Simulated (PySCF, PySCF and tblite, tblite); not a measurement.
# C2H9F2SSi2+: a path driven as pyramidal inversion, and NMR exchange

Aim: the barrier and rate of pyramidal inversion in C2H9F2SSi2+ (`C[S@@+]([SiH3])[SiH2]C(F)F`), and what it does to NMR lines.

Computed with tblite 0.8.0 (tight binding) and PySCF 2.14.0 (DFT, with response routines of our own); each step states its level. Atoms count from 0 throughout.

## (1) The starting structure

16 atoms, charge 1, multiplicity 1; geometry from: force field or distance geometry start.

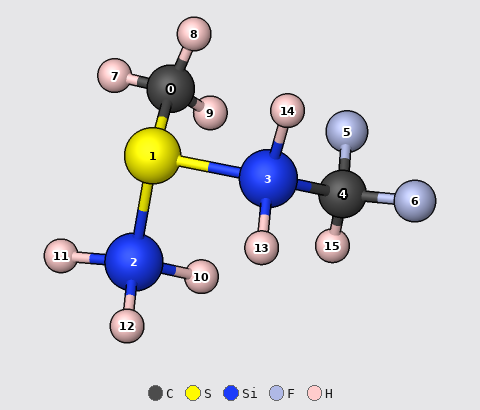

The starting geometry (carbon dark grey, sulfur yellow, silicon blue, fluorine light blue, hydrogen pink), atoms numbered.

## (2) GFN2-xTB relaxation, start minimum

What the job is given:

```
{"job": {"xc": "GFN2-xTB", "basis": "xTB", "kind": "relax"}, "charge": 1, "multiplicity": 1}
C     -0.203900     1.658700     1.062000
S     -0.687000    -0.060100     1.302200
Si    -2.088200    -0.368500    -0.227900
Si     0.958300    -1.119400     0.429700
C      1.574600    -0.452300    -1.150600
F      1.950800     0.848100    -1.017400
F      2.690500    -1.122300    -1.558700
H     -1.019200     2.305700     1.423700
H      0.685400     1.876900     1.656600
H     -0.021300     1.889700     0.016900
H     -1.464500     0.022900    -1.514700
H     -3.279600     0.490300     0.028500
H     -2.475700    -1.795400    -0.267700
H      0.508000    -2.536100     0.283400
H      2.016400    -1.127900     1.483300
H      0.847700    -0.501500    -1.960500
```

The run is started by

```sh
OMP_NUM_THREADS=1 python ens_run.py task.json out
```

This one command runs the whole study; its stages follow in the order run.

Output:

```text
step      E/eV     max force
  0    -669.67478    4.029
  1    -670.11073    1.886
  2    -670.25536    0.805
  3    -670.30799    0.777
  4    -670.35757    0.569
  5    -670.37889    0.571
  6    -670.39166    0.431
  7    -670.39982    0.218
  8    -670.40416    0.164
  9    -670.40836    0.166
 10    -670.41255    0.150
 11    -670.41653    0.158
 12    -670.42089    0.204
 13    -670.42548    0.208
 14    -670.42965    0.157
 15    -670.43321    0.194
 16    -670.43618    0.162
 17    -670.43888    0.137
 18    -670.44167    0.132
 19    -670.44448    0.166
 20    -670.44706    0.188
 21    -670.44948    0.137
 22    -670.45217    0.144
 23    -670.45526    0.167
 24    -670.45827    0.189
 25    -670.46066    0.146
 26    -670.46226    0.086
 27    -670.46355    0.098
 28    -670.46525    0.147
 29    -670.46722    0.148
 30    -670.46890    0.117
 31    -670.47002    0.085
 32    -670.47088    0.067
 33    -670.47160    0.086
 34    -670.47222    0.078
 35    -670.47285    0.071
 36    -670.47367    0.072
 37    -670.47479    0.106
 38    -670.47609    0.100
 39    -670.47726    0.084
 40    -670.47822    0.073
 41    -670.47912    0.073
 42    -670.47991    0.072
 43    -670.48047    0.047
 44    -670.48090    0.053
 45    -670.48133    0.057
 46    -670.48183    0.069
 47    -670.48231    0.058
 48    -670.48262    0.031
 49    -670.48278    0.028
 50    -670.48291    0.030
 51    -670.48307    0.039
 52    -670.48331    0.039
 53    -670.48367    0.043
 54    -670.48414    0.058
 55    -670.48470    0.071
 56    -670.48535    0.066
 57    -670.48610    0.062
 58    -670.48685    0.056
 59    -670.48752    0.051
 60    -670.48809    0.056
 61    -670.48878    0.082
 62    -670.48988    0.121
 63    -670.49000    0.251
 64    -670.49296    0.133
 65    -670.49503    0.111
 66    -670.49841    0.115
 67    -670.50057    0.176
 68    -670.50405    0.224
 69    -670.51052    0.184
 70    -670.51526    0.296
 71    -670.51219    0.368
 72    -670.52083    0.137
 73    -670.52238    0.118
 74    -670.52631    0.139
 75    -670.52928    0.119
 76    -670.53308    0.163
 77    -670.53532    0.222
 78    -670.53701    0.288
 79    -670.53982    0.108
 80    -670.54193    0.084
 81    -670.54516    0.112
 82    -670.54593    0.108
 83    -670.54685    0.074
 84    -670.54810    0.058
 85    -670.54896    0.063
 86    -670.54993    0.075
 87    -670.55051    0.083
 88    -670.55129    0.058
 89    -670.55189    0.050
 90    -670.55290    0.064
 91    -670.55338    0.063
 92    -670.55423    0.056
 93    -670.55480    0.063
 94    -670.55542    0.052
 95    -670.55601    0.054
 96    -670.55662    0.055
 97    -670.55711    0.050
 98    -670.55749    0.039
 99    -670.55781    0.043
100    -670.55807    0.053
101    -670.55830    0.059
102    -670.55868    0.047
103    -670.55915    0.030
104    -670.55946    0.035
105    -670.55983    0.046
106    -670.56021    0.057
107    -670.56082    0.062
108    -670.56144    0.068
109    -670.56207    0.057
110    -670.56275    0.065
111    -670.56386    0.089
112    -670.56586    0.135
113    -670.56847    0.147
114    -670.54771    0.974
115    -670.57292    0.141
116    -670.57568    0.123
117    -670.57619    0.594
118    -670.58474    0.101
119    -670.58784    0.118
120    -670.57973    0.641
121    -670.59339    0.142
122    -670.59635    0.146
123    -670.59561    0.620
124    -670.60713    0.142
125    -670.61147    0.137
126    -670.61825    0.423
127    -670.62616    0.129
128    -670.63007    0.124
129    -670.63674    0.219
130    -670.63986    0.093
131    -670.64120    0.096
132    -670.64275    0.093
133    -670.64347    0.068
134    -670.64463    0.076
135    -670.64578    0.081
136    -670.64635    0.060
137    -670.64694    0.058
138    -670.64754    0.070
139    -670.64829    0.075
140    -670.64917    0.093
141    -670.65029    0.106
142    -670.65159    0.097
143    -670.65291    0.095
144    -670.65416    0.074
145    -670.65527    0.057
146    -670.65626    0.057
147    -670.65719    0.056
148    -670.65806    0.066
149    -670.65894    0.070
150    -670.65992    0.081
151    -670.66099    0.114
152    -670.66218    0.088
153    -670.66355    0.103
154    -670.66511    0.100
155    -670.66649    0.079
156    -670.66761    0.069
157    -670.66845    0.087
158    -670.66933    0.082
159    -670.67044    0.091
160    -670.67210    0.097
161    -670.67410    0.110
162    -670.67654    0.142
163    -670.67910    0.135
164    -670.68120    0.177
165    -670.68331    0.118
166    -670.68580    0.109
167    -670.68848    0.136
168    -670.68991    0.077
169    -670.69116    0.064
170    -670.69200    0.062
171    -670.69269    0.082
172    -670.69374    0.069
173    -670.69528    0.078
174    -670.69647    0.075
175    -670.69703    0.090
176    -670.69752    0.056
177    -670.69793    0.054
178    -670.69837    0.045
179    -670.69868    0.043
180    -670.69893    0.036
181    -670.69917    0.040
182    -670.69948    0.046
183    -670.69989    0.053
184    -670.70046    0.058
185    -670.70125    0.076
186    -670.70212    0.078
187    -670.70306    0.077
188    -670.70390    0.074
189    -670.70477    0.070
190    -670.70532    0.056
191    -670.70628    0.050
192    -670.70685    0.057
193    -670.70738    0.052
194    -670.70777    0.041
195    -670.70807    0.072
196    -670.70838    0.041
197    -670.70875    0.037
198    -670.70904    0.063
199    -670.70965    0.075
200    -670.71016    0.056
201    -670.71066    0.049
202    -670.71113    0.068
203    -670.71183    0.084
204    -670.71288    0.090
205    -670.71418    0.078
206    -670.71538    0.080
207    -670.71630    0.070
208    -670.71713    0.083
209    -670.71792    0.067
210    -670.71857    0.057
211    -670.71898    0.091
212    -670.71948    0.081
213    -670.71990    0.060
214    -670.72037    0.033
215    -670.72049    0.029
216    -670.72064    0.033
217    -670.72077    0.034
218    -670.72093    0.019
219    -670.72102    0.016
220    -670.72107    0.017
221    -670.72111    0.016
222    -670.72115    0.014
223    -670.72118    0.012
224    -670.72121    0.017
225    -670.72125    0.019
226    -670.72130    0.016
227    -670.72136    0.016
228    -670.72141    0.015
229    -670.72147    0.023
230    -670.72153    0.026
231    -670.72160    0.021
232    -670.72167    0.020
233    -670.72172    0.019
234    -670.72177    0.017
235    -670.72181    0.015
236    -670.72186    0.016
237    -670.72189    0.016
238    -670.72192    0.016
239    -670.72195    0.015
240    -670.72198    0.012
241    -670.72200    0.013
242    -670.72202    0.009
243    -670.72203    0.009
244    -670.72205    0.011
245    -670.72207    0.010
246    -670.72207    0.007
247    -670.72208    0.004
248    -670.72208    0.003
249    -670.72208    0.004
250    -670.72208    0.004
251    -670.72209    0.003
```

Hardware: 1 thread of Intel Xeon 6975P-C, shared host.

Gain 1.047 eV; displacement 1.08 Å root mean square.

## (3) Relaxed scan, inversion

What the job is given:

```
{"job": {"xc": "GFN2-xTB", "basis": "xTB", "coordinate": [["t", [3, 0, 2, 1], 0.3333333333333333], ["t", [0, 2, 3, 1], 0.3333333333333333], ["t", [2, 3, 0, 1], 0.3333333333333333]], "kind": "drive"}, "charge": 1, "multiplicity": 1}
C     -0.011217     1.546702     1.355098
S     -0.673057    -0.143281     1.177386
Si    -2.100191     0.155144    -0.641245
Si     1.167688    -1.317754     0.613797
C      1.338498    -0.912958    -1.286794
F      0.172589    -1.268745    -1.903365
F      1.429357     0.436994    -1.434160
H     -0.852832     2.200521     1.560652
H      0.666520     1.556505     2.202670
H      0.498957     1.858802     0.449988
H     -1.275422     0.971687    -1.518367
H     -3.141446     0.878537     0.077638
H     -2.354775    -1.235090    -0.971148
H      0.732975    -2.689853     0.794770
H      2.229784    -0.661178     1.357289
H      2.164972    -1.367090    -1.845620
```

Output:

```text
point  coordinate     E/eV
  0     33.200     -670.64959
  1     22.900     -670.49399
  2     11.700     -670.36103
  3      0.100     -670.34832
  4    -11.300     -670.40891
  5    -22.200     -670.50868
  6    -32.400     -670.61236
  7    -41.700     -670.66680
```

Hardware: 1 thread of Intel Xeon 6975P-C, shared host.

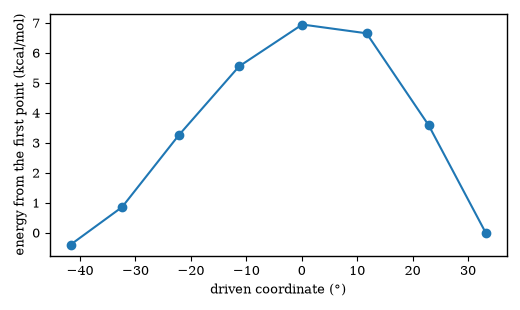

Energy along the scan.

## (4) Nudged elastic band, leg 1

Changed since step 3:

```diff
@@ -1,2 +1,2 @@
-{"job": {"xc": "GFN2-xTB", "basis": "xTB", "coordinate": [["t", [3, 0, 2, 1], 0.3333333333333333], ["t", [0, 2, 3, 1], 0.3333333333333333], ["t", [2, 3, 0, 1], 0.3333333333333333]], "kind": "drive"}, "charge": 1, "multiplicity": 1}
+{"job": {"xc": "GFN2-xTB", "basis": "xTB", "kind": "neb"}, "charge": 1, "multiplicity": 1}
 C     -0.011217     1.546702     1.355098
```

Output:

```text
image   E - E0 / eV
  0       0.0000
  1       0.0284
  2       0.0928
  3       0.3470
  4       0.1590
  5       0.0700
  6       0.0485
```

Hardware: 1 thread of Intel Xeon 6975P-C, shared host.

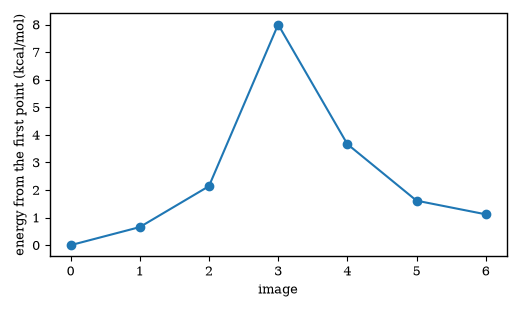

Energy along the band.

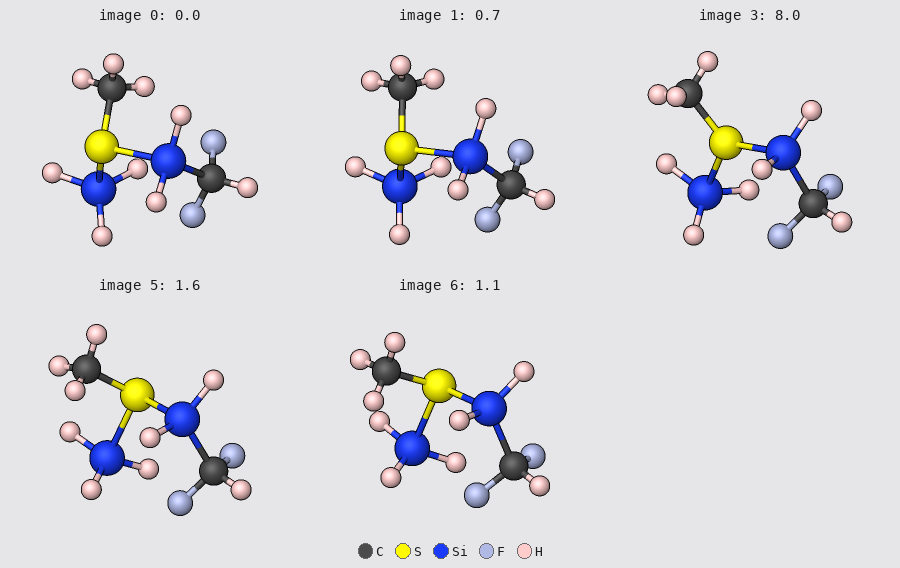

Images along the band, with energies in kcal/mol.

## (5) Saddle search, leg 1

What the job is given:

```
{"job": {"xc": "GFN2-xTB", "basis": "xTB", "kind": "saddle"}, "charge": 1, "multiplicity": 1}
C     -0.327491     1.369479     2.044723
S     -0.218834     0.449805     0.473140
Si    -2.044862     0.485365    -1.002281
Si     1.597259    -0.825526     0.355743
C      1.266443    -1.424025    -1.464485
F     -0.025851    -1.852309    -1.573673
F      1.365003    -0.359725    -2.300054
H     -1.306888     1.831758     2.085765
H     -0.196915     0.690456     2.879420
H      0.445792     2.130803     2.036524
H     -1.321128     0.903039    -2.191508
H     -2.789007     1.517356    -0.290151
H     -2.503978    -0.888549    -0.888012
H      1.434165    -1.912825     1.305627
H      2.712430     0.103496     0.382807
H      1.913861    -2.218597    -1.853585
```

Output:

```text
step      E/eV     max force
  0    -670.37509   0.0911
  1    -670.37238   0.0775
  2    -670.37120   0.1044
  3    -670.37022   0.1184
  4    -670.37055   0.1120
  5    -670.37000   0.2134
  6    -670.37163   0.0390
  7    -670.37214   0.0534
  8    -670.37246   0.0414
  9    -670.37226   0.0840
 10    -670.37251   0.0275
 11    -670.37257   0.0127
 12    -670.37257   0.0042
 13    -670.37258   0.0028
lowest wavenumbers (cm-1): -146.4 37.2 47.6 55.9 74.6 120.4
```

Hardware: 1 thread of Intel Xeon 6975P-C, shared host.

Point group C1; 1 imaginary mode, 146i cm⁻¹, carried by S1, C0. Steps downhill from it reached both ends.

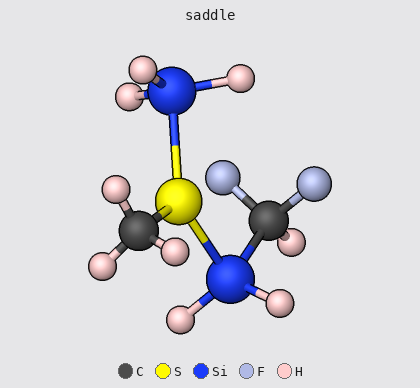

The saddle point.

## (6) Shieldings, start: PBE0/pcSseg-1

What the job is given:

```
{"job": {"kind": "nmr", "xc": "PBE0", "basis": "pcSseg-1", "pop": false}, "charge": 1, "multiplicity": 1}
C     -0.011217     1.546702     1.355098
S     -0.673057    -0.143281     1.177386
Si    -2.100191     0.155144    -0.641245
Si     1.167688    -1.317754     0.613797
C      1.338498    -0.912958    -1.286794
F      0.172589    -1.268745    -1.903365
F      1.429357     0.436994    -1.434160
H     -0.852832     2.200521     1.560652
H      0.666520     1.556505     2.202670
H      0.498957     1.858802     0.449988
H     -1.275422     0.971687    -1.518367
H     -3.141446     0.878537     0.077638
H     -2.354775    -1.235090    -0.971148
H      0.732975    -2.689853     0.794770
H      2.229784    -0.661178     1.357289
H      2.164972    -1.367090    -1.845620
```

Output:

```text
coarse grid: 14800 points
cycle   1  E = -1257.3596245275  dE =  6.845e-01  |g| = 6.689e-01  |ddm| = 3.436e+00
cycle   2  E = -1257.2931927383  dE =  6.643e-02  |g| = 9.639e-01  |ddm| = 1.024e+00
cycle   3  E = -1257.4407303811  dE = -1.475e-01  |g| = 6.836e-02  |ddm| = 5.706e-01
cycle   4  E = -1257.4415917646  dE = -8.614e-04  |g| = 1.963e-02  |ddm| = 8.520e-02
cycle   5  E = -1257.4416698356  dE = -7.807e-05  |g| = 6.390e-03  |ddm| = 2.610e-02
cycle   6  E = -1257.4416800812  dE = -1.025e-05  |g| = 1.656e-03  |ddm| = 7.774e-03
cycle   7  E = -1257.4416806959  dE = -6.147e-07  |g| = 3.410e-04  |ddm| = 1.613e-03
final grid: 129576 points
cycle   8  E = -1257.4964900634  dE = -3.570e-05  |g| = 8.067e-03  |ddm| = 2.352e-02
cycle   9  E = -1257.4964799774  dE =  1.009e-05  |g| = 1.083e-02  |ddm| = 1.303e-02
cycle  10  E = -1257.4965038228  dE = -2.385e-05  |g| = 7.088e-04  |ddm| = 7.389e-03
cycle  11  E = -1257.4965038988  dE = -7.598e-08  |g| = 2.363e-04  |ddm| = 6.601e-04
cycle  12  E = -1257.4965039072  dE = -8.402e-09  |g| = 6.914e-05  |ddm| = 2.151e-04
cycle  13  E = -1257.4965039084  dE = -1.251e-09  |g| = 1.250e-05  |ddm| = 8.647e-05
cycle  14  E = -1257.4965039084  dE = -3.138e-11  |g| = 3.873e-06  |ddm| = 1.400e-05
converged SCF energy = -1257.4965039084

GIAO shielding tensors (ppm)
atom      isotropic    diamagn.    paramagn.     s11        s22        s33       span
  0 C      164.588     254.346     -89.758    149.585    153.251    190.927     41.342
  1 S      656.715    1061.578    -404.863    569.609    646.089    754.446    184.837
  2 Si     357.026     879.565    -522.540    312.788    349.146    409.143     96.354
  3 Si     357.734     879.812    -522.078    337.316    351.842    384.046     46.730
  4 C       59.729     244.936    -185.207     43.265     59.535     76.388     33.124
  5 F      310.635     476.117    -165.482    180.802    297.568    453.536    272.734
  6 F      316.910     476.625    -159.715    184.139    311.254    455.337    271.198
  7 H       28.939      29.784      -0.845     23.352     25.902     37.562     14.211
  8 H       28.830      29.693      -0.863     23.383     25.587     37.520     14.137
  9 H       28.759      32.094      -3.335     22.455     28.656     35.166     12.711
 10 H       26.348      30.060      -3.712     22.592     26.540     29.913      7.322
 11 H       26.430      28.647      -2.217     22.043     24.840     32.406     10.364
 12 H       26.284      29.129      -2.845     22.630     24.622     31.599      8.969
 13 H       26.349      28.188      -1.839     22.518     23.755     32.774     10.255
 14 H       26.358      28.619      -2.261     22.602     24.437     32.035      9.433
 15 H       24.638      26.576      -1.939     21.630     23.674     28.608      6.978
```

It took 22 s on 1 thread of Intel Xeon 6975P-C, shared host; peak memory 0.85 GiB.

In short: HOMO -12.90 eV, LUMO -5.69 eV.

## (7) Shieldings, saddle of leg 1: PBE0/pcSseg-1

What the job is given:

```
{"job": {"kind": "nmr", "xc": "PBE0", "basis": "pcSseg-1", "pop": false}, "charge": 1, "multiplicity": 1}
C     -0.338551     1.340446     2.063627
S     -0.256101     0.373698     0.520528
Si    -2.027016     0.471680    -1.017156
Si     1.621867    -0.791294     0.342269
C      1.247892    -1.405296    -1.465788
F     -0.053790    -1.812662    -1.550560
F      1.346006    -0.344113    -2.306446
H     -1.273167     1.889907     2.048470
H     -0.317220     0.658758     2.906613
H      0.500336     2.026918     2.093211
H     -1.256284     0.782865    -2.208696
H     -2.725470     1.576314    -0.370606
H     -2.562212    -0.866362    -0.827753
H      1.521025    -1.870999     1.308943
H      2.699284     0.181352     0.330044
H      1.873402    -2.211213    -1.866700
```

Output:

```text
coarse grid: 14800 points
cycle   1  E = -1257.3442736762  dE =  6.992e-01  |g| = 6.662e-01  |ddm| = 3.445e+00
cycle   2  E = -1257.2785762209  dE =  6.570e-02  |g| = 9.642e-01  |ddm| = 9.987e-01
cycle   3  E = -1257.4245624948  dE = -1.460e-01  |g| = 6.516e-02  |ddm| = 5.486e-01
cycle   4  E = -1257.4253742150  dE = -8.117e-04  |g| = 1.535e-02  |ddm| = 7.857e-02
cycle   5  E = -1257.4254119070  dE = -3.769e-05  |g| = 5.182e-03  |ddm| = 1.804e-02
cycle   6  E = -1257.4254181150  dE = -6.208e-06  |g| = 1.712e-03  |ddm| = 5.966e-03
final grid: 129576 points
cycle   7  E = -1257.4802100845  dE = -3.309e-05  |g| = 9.582e-03  |ddm| = 2.288e-02
cycle   8  E = -1257.4801983635  dE =  1.172e-05  |g| = 1.230e-02  |ddm| = 1.532e-02
cycle   9  E = -1257.4802298550  dE = -3.149e-05  |g| = 9.071e-04  |ddm| = 8.520e-03
cycle  10  E = -1257.4802299805  dE = -1.255e-07  |g| = 2.394e-04  |ddm| = 7.977e-04
cycle  11  E = -1257.4802299888  dE = -8.303e-09  |g| = 6.918e-05  |ddm| = 2.064e-04
cycle  12  E = -1257.4802299900  dE = -1.197e-09  |g| = 1.790e-05  |ddm| = 8.596e-05
cycle  13  E = -1257.4802299901  dE = -6.958e-11  |g| = 4.483e-06  |ddm| = 1.829e-05
converged SCF energy = -1257.4802299901

GIAO shielding tensors (ppm)
atom      isotropic    diamagn.    paramagn.     s11        s22        s33       span
  0 C      165.801     250.448     -84.647    145.868    154.806    196.729     50.862
  1 S      725.093    1065.694    -340.601    493.264    755.744    926.272    433.008
  2 Si     334.201     879.197    -544.995    297.174    298.914    406.516    109.342
  3 Si     357.026     880.202    -523.177    333.772    356.926    380.379     46.608
  4 C       62.781     245.425    -182.644     45.402     60.725     82.216     36.815
  5 F      310.818     478.037    -167.219    183.972    303.732    444.751    260.778
  6 F      310.285     475.475    -165.189    169.256    305.045    456.555    287.299
  7 H       28.954      29.575      -0.621     23.064     26.532     37.266     14.202
  8 H       28.588      29.230      -0.641     22.469     26.074     37.222     14.753
  9 H       28.570      29.419      -0.848     22.435     26.151     37.125     14.689
 10 H       25.732      29.179      -3.447     21.492     25.573     30.130      8.638
 11 H       26.197      28.889      -2.692     22.215     25.095     31.283      9.068
 12 H       25.750      28.826      -3.076     21.873     24.403     30.973      9.099
 13 H       25.975      28.496      -2.522     22.050     23.866     32.008      9.958
 14 H       26.087      28.507      -2.420     22.573     23.752     31.935      9.362
 15 H       24.669      26.227      -1.558     21.643     23.707     28.656      7.014
```

Run time: 21 s. Hardware: 1 thread of Intel Xeon 6975P-C, shared host; peak memory 0.86 GiB.

Key values: HOMO -12.28 eV, LUMO -6.06 eV.

[end of part 1 of 2]
